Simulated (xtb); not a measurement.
Geometry relaxation, with input and output: CoN5H15Cl (charge +2) (part 1 of 3)

- system: CoN5H15Cl, charge +2, multiplicity 5
- method: GFN2-xTB, ALPB solvent toluene (xtb 6.7.1)

The geometry was optimised with GFN2-xTB.

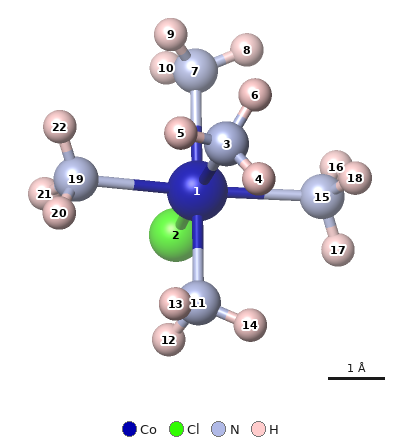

Fig. 1: The starting structure (ball-and-stick view, seen at a tilt; atoms are numbered from 1 in the order of the input). Sticks mark near contacts. Bond lengths as drawn: Cl–Co 2.09 Å, Co–N 2.26 to 2.29 Å and H–N 1.02 Å.

**Input (geom.xyz)**
```
22
start
Co     0.00152800     0.01255900     0.48990600
Cl     0.00464100     0.08740700     2.57394100
N     -0.01513000     0.03361400    -1.79997900
H     -0.81519700     0.53269000    -2.18375700
H     -0.04868000    -0.89832800    -2.20819100
H      0.80832000     0.48092100    -2.19784200
N      2.25214200    -0.04112700     0.29446000
H      2.66945300     0.87322900     0.12921400
H      2.61550100    -0.65524200    -0.43186800
H      2.64620700    -0.37384600     1.17425300
N     -2.25170600    -0.03323800     0.31245100
H     -2.63948200    -0.38832900     1.18624700
H     -2.62295500    -0.62549700    -0.42788700
H     -2.66730500     0.88661400     0.17605200
N      0.01039200     2.27307600     0.33264600
H      0.81889300     2.65622400     0.82079500
H     -0.80168000     2.66434500     0.80818100
H      0.01967800     2.67427800    -0.60298000
N      0.00338900    -2.24577900     0.37753600
H     -0.84629500    -2.65219600    -0.00964500
H      0.07923800    -2.60812800     1.32779600
H      0.77902900    -2.65322700    -0.14132800
```

**File .CHRG**
```
2
```

**File .UHF**
```
4
```

**File detailed.inp**
```
$gbsa
   gbsagrid=extreme
$end
```

Machine: 1 thread of Intel Xeon @ 2.70GHz, 189 GiB of memory available, shared host.

Launch command:
```bash
xtb geom.xyz --gfn 2 -o --input detailed.inp --alpb toluene | tee out.txt
```

**Log**
```
* xtb version 6.7.1
   ID    Z sym.   atoms
    1   27 Co     1
    2   17 Cl     2
    3    7 N      3, 7, 11, 15, 19
    4    1 H      4-6, 8-10, 12-14, 16-18, 20-22

           -------------------------------------------------
          |                Calculation Setup                |
           -------------------------------------------------

          program call               : xtb geom.xyz --gfn 2 -o --input detailed.inp --alpb toluene
          coordinate file            : geom.xyz
          omp threads                :                     1

molecular fragmentation (1/2 indicates fragments):
1111121111111122222222
# atoms in fragment 1/2:    13     9
 fragment masses (1/2) :      144.47       35.07
CMA distance (Bohr)    :   0.785
constraining FC (au)   :  0.0500

           -------------------------------------------------
          |                 G F N 2 - x T B                 |
           -------------------------------------------------

      * Hamiltonian:
        H0-scaling (s, p, d)           1.850000    2.230000    2.230000
        zeta-weighting                 0.500000
      * Dispersion:
        s8                             2.700000
        a1                             0.520000
        a2                             5.000000
        s9                             5.000000
      * Repulsion:
        kExp                           1.500000    1.000000
        rExp                           1.000000
      * Coulomb:
        alpha                          2.000000
        third order                    shell-resolved
        anisotropic                    true
        a3                             3.000000
        a5                             4.000000
        cn-shift                       1.200000
        cn-exp                         4.000000
        max-rad                        5.000000

      * Solvation model:               ALPB
        Solvent                        toluene
        Parameter file                 internal GFN2-xTB/ALPB
        Dielectric constant                7.0000E+00
        Reference state                gsolv [1 M gas/solution]
        Free energy shift                  2.2081E-03 Eh       1.3856E+00 kcal/mol
        Temperature                        2.9815E+02 K
        Density                            8.6700E-01 kg/L
        Solvent mass                       7.8110E+01 g/mol
        Interaction kernel             P16
        Born radius scaling (c1)           1.7172E+00
        Born radii integrator          GBOBC
        Born offset                        0.0000E+00 a0       0.0000E+00 AA
        H-bond correction              false
        Ion screening                  false
        Surface tension                    1.0000E-05 Eh       1.5569E+01 dyn/cm
        Grid points                              5810 per atom

          ...................................................
          :                      SETUP                      :
          :.................................................:
          :  # basis functions                  55          :
          :  # atomic orbitals                  53          :
          :  # shells                           31          :
          :  # electrons                        54          :
          :  max. iterations                   250          :
          :  Hamiltonian                  GFN2-xTB          :
          :  restarted?                      false          :
          :  GBSA solvation                   true          :
          :  PC potential                    false          :
          :  electronic temp.          300.0000000     K    :
          :  accuracy                    1.0000000          :
          :  -> integral cutoff          0.2500000E+02      :
          :  -> integral neglect         0.1000000E-07      :
          :  -> SCF convergence          0.1000000E-05 Eh   :
          :  -> wf. convergence          0.1000000E-03 e    :
          :  Broyden damping             0.4000000          :
          :  net charge                          2          :
          :  unpaired electrons                  4          :
          ...................................................

 iter      E             dE          RMSdq      gap      omega  full diag
   1    -29.4520484 -0.294520E+02  0.754E+00    7.89       0.0  T
   2    -29.8408182 -0.388770E+00  0.398E+00    6.22       1.0  T
   3    -29.9963143 -0.155496E+00  0.221E+00    7.31       1.0  T
   4    -30.0114836 -0.151692E-01  0.131E+00    7.45       1.0  T
   5    -29.9980439  0.134396E-01  0.127E+00    7.80       1.0  T
   6    -30.0063996 -0.835566E-02  0.111E+00    7.57       1.0  T
   7    -30.0180925 -0.116929E-01  0.226E-01    7.64       1.0  T
   8    -30.0184335 -0.341005E-03  0.761E-02    7.63       1.0  T
   9    -30.0184756 -0.420673E-04  0.439E-02    7.64       1.0  T
  10    -30.0184609  0.146416E-04  0.582E-02    7.64       1.0  T
  11    -30.0184876 -0.266134E-04  0.200E-02    7.63       1.1  T
  12    -30.0184912 -0.369369E-05  0.498E-03    7.63       4.3  T
  13    -30.0184914 -0.184229E-06  0.212E-03    7.63      10.1  T
  14    -30.0184915 -0.450338E-07  0.160E-04    7.63     133.1  T
  15    -30.0184915  0.162868E-08  0.428E-04    7.63      49.9  T

   *** convergence criteria satisfied after 15 iterations ***

         #    Occupation            Energy/Eh            Energy/eV
      -------------------------------------------------------------
         1        2.0000           -1.0870596             -29.5804
       ...           ...                  ...                  ...
        23        2.0000           -0.4788472             -13.0301
        24        2.0000           -0.4781932             -13.0123
        25        1.9971           -0.4507188             -12.2647
        26        1.0017           -0.4391002             -11.9485
        27        1.0012           -0.4387573             -11.9392
        28        1.0000           -0.4149075             -11.2902
        29        1.0000           -0.3971946             -10.8082 (HOMO)
        30                         -0.1166899              -3.1753 (LUMO)
        31                         -0.0333955              -0.9087
        32                         -0.0329974              -0.8979
        33                         -0.0200234              -0.5449
        34                         -0.0191199              -0.5203
       ...                                ...                  ...
        53                          1.0893397              29.6424
      -------------------------------------------------------------
                  HL-Gap            0.2805047 Eh            7.6329 eV
             Fermi-level           -0.3510518 Eh           -9.5526 eV

 SCC (total)                   0 d,  0 h,  0 min,  0.045 sec
 SCC setup                      ...        0 min,  0.009 sec ( 20.441%)
 Dispersion                     ...        0 min,  0.000 sec (  0.688%)
 classical contributions        ...        0 min,  0.000 sec (  0.327%)
 integral evaluation            ...        0 min,  0.006 sec ( 12.481%)
 iterations                     ...        0 min,  0.019 sec ( 41.669%)
 molecular gradient             ...        0 min,  0.010 sec ( 23.395%)
 printout                       ...        0 min,  0.000 sec (  0.910%)

         :::::::::::::::::::::::::::::::::::::::::::::::::::::
         ::                     SUMMARY                     ::
         :::::::::::::::::::::::::::::::::::::::::::::::::::::
         :: total energy             -29.748471082369 Eh    ::
         :: total w/o Gsasa/hb       -29.740246528183 Eh    ::
         :: gradient norm              0.010609642895 Eh/a0 ::
         :: HOMO-LUMO gap              7.632920049960 eV    ::
         ::.................................................::
         :: SCC energy               -30.018248061718 Eh    ::
         :: -> isotropic ES            0.324051342920 Eh    ::
         :: -> anisotropic ES         -0.029530488312 Eh    ::
         :: -> anisotropic XC          0.012031124692 Eh    ::
         :: -> dispersion             -0.013824911293 Eh    ::
         :: -> Gsolv                  -0.253217588668 Eh    ::
         ::    -> Gelec               -0.244993034483 Eh    ::
         ::    -> Gsasa               -0.010432697324 Eh    ::
         ::    -> Ghb                  0.000000000000 Eh    ::
         ::    -> Gshift               0.002208143139 Eh    ::
         :: repulsion energy           0.269776979349 Eh    ::
         :: add. restraining           0.000000000000 Eh    ::
         :: total charge               1.999999999362 e     ::
         :::::::::::::::::::::::::::::::::::::::::::::::::::::

      -----------------------------------------------------------
     |                   =====================                   |
     |                        A N C O P T                        |
     |                   =====================                   |
     |               Approximate Normal Coordinate               |
     |                Rational Function Optimizer                |
      -----------------------------------------------------------
      -----------------------------------------------------------
     |                   =====================                   |
     |                        A N C O P T                        |
     |                   =====================                   |
     |               Approximate Normal Coordinate               |
     |                Rational Function Optimizer                |
      -----------------------------------------------------------

          ...................................................
          :                      SETUP                      :
          :.................................................:
          :   optimization level            normal          :
          :   max. optcycles                   200          :
          :   ANC micro-cycles                  20          :
          :   degrees of freedom                60          :
          :.................................................:
          :   RF solver                   davidson          :
          :   write xtbopt.log                true          :
          :   linear?                        false          :
          :   energy convergence         0.5000000E-05 Eh   :
          :   grad. convergence          0.1000000E-02 Eh/α :
          :   maxmium RF displ.          1.0000000          :
          :   Hlow (freq-cutoff)         0.1000000E-01      :
          :   Hmax (freq-cutoff)         5.0000000          :
          :   S6 in model hess.         20.0000000          :
          ...................................................

generating ANC from exact Hessian ...
Using Lindh-Hessian (1995)
 Shifting diagonal of input Hessian by    9.8149739121376235E-003
 Lowest  eigenvalues of input Hessian
    0.000000    0.000000    0.000000    0.000000    0.000000    0.000000
    0.010000    0.010113    0.010137    0.010648    0.010910    0.011000
    0.011127    0.011228    0.011280    0.011284    0.011299    0.011389
 Highest eigenvalues
    1.309589    1.310006    1.315162    1.315559    1.316039    1.320648

........................................................................
.............................. CYCLE    1 ..............................
........................................................................

 iter      E             dE          RMSdq      gap      omega  full diag
   1    -30.0184915 -0.300185E+02  0.169E-04    7.63       0.0  T
   2    -30.0184915  0.391143E-09  0.244E-04    7.63      87.5  T
   3    -30.0184915 -0.615088E-09  0.359E-05    7.63     593.7  T
     SCC iter.                  ...        0 min,  0.007 sec
     gradient                   ...        0 min,  0.017 sec
 * total energy  :   -29.7484711 Eh     change       -0.1845628E-08 Eh
   gradient norm :     0.0106112 Eh/α   predicted     0.0000000E+00 (-100.00%)
   displ. norm   :     0.2912929 α      lambda       -0.1982717E-02
   maximum displ.:     0.1878357 α      in ANC's #7, #26, #20, ...

........................................................................
.............................. CYCLE    2 ..............................
........................................................................
```

Cost: the xtb run behind this (22 atoms in its input) took 0.38 s on one thread of Intel Xeon at 2.7 GHz. The machine was shared with other jobs.
